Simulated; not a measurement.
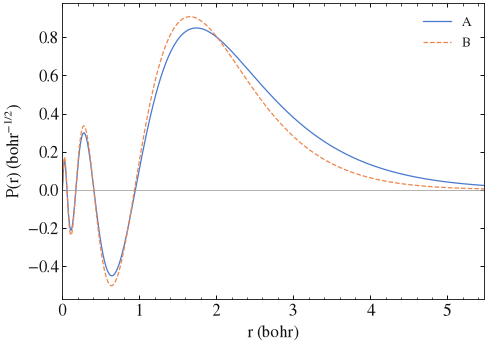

Two charge states of actinium were computed: Ac⁵⁺ in [Xe] 4f14 5d9 6s2 6p5 (high spin); Ac⁺ in [Rn] 7s2. Theory: scalar-relativistic Kohn-Sham, LDA (Slater exchange, Perdew-Wang correlation), spin-polarised, spherical densities, finite nucleus (computed with the in-house radial solver).

The plot shows P(r) = r R(r) of the 6p up orbital in both runs (large components where relativistic).

Q: Assign A and B.

Answer: A is Ac⁺ in [Rn] 7s2 (⟨r⟩ = 1.96 bohr, eigenvalue −27.2 eV); B is Ac⁵⁺ in [Xe] 4f14 5d9 6s2 6p5 (high spin) (⟨r⟩ = 1.79 bohr, eigenvalue −66.9 eV). Fewer electrons screen less, so the orbital shrinks.

Cost: of two timed runs behind this, the shorter took 0.36 s of wall time and the longer 0.39 s, on one thread (processor not recorded).
